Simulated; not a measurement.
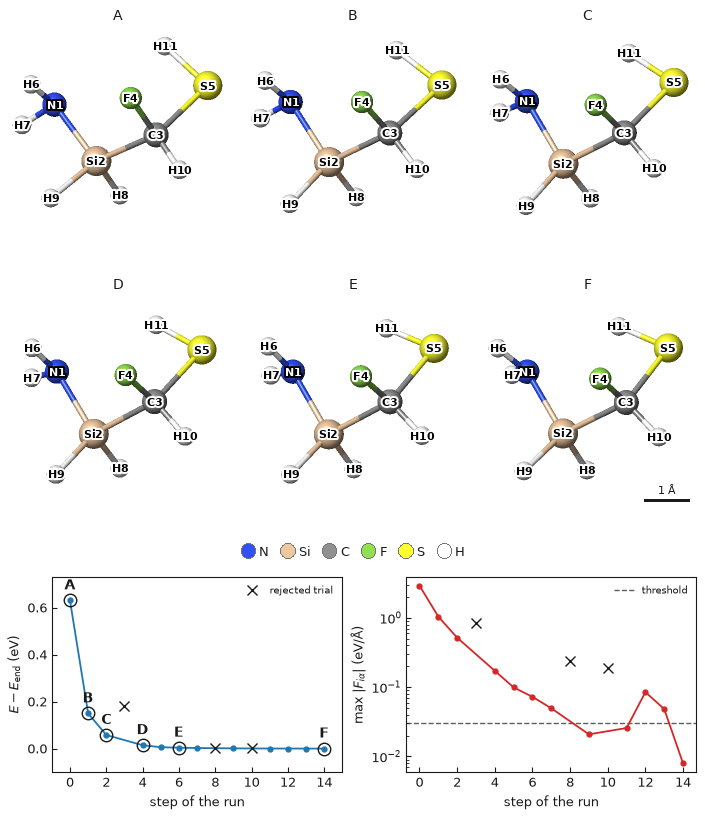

Frames of a relaxation of CH$_{6}$FNSSi (coarse preliminary run), marked on the history of the run. Style: ball-and-stick. Shown at a tilt.

The start comes from a force field.

All numbers below come from RKS PBE-D4/def2-SVP.

Input file:
```yaml
crystal:
  periodic: [false, false, false]
  atoms:
    - {symbol: N, position_ang: [0.271000, 1.450800, 0.688300]}
    - {symbol: Si, position_ang: [-0.800600, 0.238700, 0.112200]}
    - {symbol: C, position_ang: [0.054300, -1.287100, -0.471900]}
    - {symbol: F, position_ang: [0.893000, -1.780900, 0.574000]}
    - {symbol: S, position_ang: [1.215400, -0.912800, -1.842600]}
    - {symbol: H, position_ang: [0.716600, 1.185800, 1.503900]}
    - {symbol: H, position_ang: [-0.329100, 2.275600, 0.989900]}
    - {symbol: H, position_ang: [-1.594800, 0.866200, -0.954600]}
    - {symbol: H, position_ang: [-1.685600, -0.023900, 1.302600]}
    - {symbol: H, position_ang: [-0.612000, -2.063200, -0.753100]}
    - {symbol: H, position_ang: [1.937200, -0.006200, -1.128300]}
basis:
  gaussian: {orbitals: def2-SVP}
hamiltonian: {xc: pbe, dispersion: d4}
relax: {f_tol: 0.03, max_steps: 200}
```

Launched with:
```bash
dft run in.yaml --threads 4 --pin off --events-out ev --progress --plain --max-ram 10444MiB
```

What happens along the run?

Answer. Over 11 accepted moves (14 points after the start) the energy falls by 0.631 eV. The largest force component goes from 2.9 to 0.0079 eV/Å. The line search rejected the trial steps at points 3, 8, 10 of the run, counted from 0. The forces were under the threshold at step 9 (counted from 0), but the run went on from there. The atom that moves furthest after the best rigid fit is H7 (0.69 Å). By element the largest moves are H 0.69 Å, F 0.33 Å, S 0.26 Å, Si 0.14 Å, N 0.10 Å, C 0.06 Å. Some distances before and after: Si2–C3 1.844 → 1.918 Å, N1–H6 0.966 → 1.024 Å, C3–H10 1.061 → 1.113 Å, N1–H7 1.064 → 1.022 Å. Bond angles that change, for instance: Si2–N1–H7 106.9° → 118.6°, N1–Si2–H9 103.0° → 114.2°, F4–C3–S5 104.2° → 112.8°. Among other motions, groups turn about C3–S5 by about 25°. From step 0 to 1: H atoms move most (0.19 Å), energy −0.481 eV. From step 1 to 2: H11 moves most (0.19 Å), energy −0.092 eV. From step 2 to 4: H7 moves most (0.10 Å), energy −0.043 eV. From step 4 to 6: H11 moves most (0.14 Å), energy −0.011 eV. From step 6 to 14: H atoms move most (0.16 Å), energy −0.004 eV.

```json
{"step": "0", "E − E(0), eV": "0.0000", "largest force component, eV/Å": "2.9160", "note": ""}
{"step": "1", "E − E(0), eV": "-0.4808", "largest force component, eV/Å": "1.0431", "note": ""}
{"step": "2", "E − E(0), eV": "-0.5726", "largest force component, eV/Å": "0.5177", "note": ""}
{"step": "3", "E − E(0), eV": "-0.4488", "largest force component, eV/Å": "0.8373", "note": "rejected"}
{"step": "4", "E − E(0), eV": "-0.6160", "largest force component, eV/Å": "0.1722", "note": ""}
{"step": "5", "E − E(0), eV": "-0.6246", "largest force component, eV/Å": "0.0992", "note": ""}
{"step": "6", "E − E(0), eV": "-0.6268", "largest force component, eV/Å": "0.0726", "note": ""}
{"step": "7", "E − E(0), eV": "-0.6280", "largest force component, eV/Å": "0.0496", "note": ""}
{"step": "8", "E − E(0), eV": "-0.6278", "largest force component, eV/Å": "0.2353", "note": "rejected"}
{"step": "9", "E − E(0), eV": "-0.6295", "largest force component, eV/Å": "0.0209", "note": ""}
{"step": "10", "E − E(0), eV": "-0.6295", "largest force component, eV/Å": "0.1907", "note": "rejected"}
{"step": "11", "E − E(0), eV": "-0.6302", "largest force component, eV/Å": "0.0257", "note": ""}
{"step": "12", "E − E(0), eV": "-0.6303", "largest force component, eV/Å": "0.0847", "note": ""}
{"step": "13", "E − E(0), eV": "-0.6304", "largest force component, eV/Å": "0.0483", "note": ""}
{"step": "14", "E − E(0), eV": "-0.6306", "largest force component, eV/Å": "0.0079", "note": ""}
```

Time and hardware: the run behind this (11 atoms in its input) took 11 s of wall time on 4 threads of Intel Xeon 6975P-C. The host was shared, so the time is rough. The program was a development build.
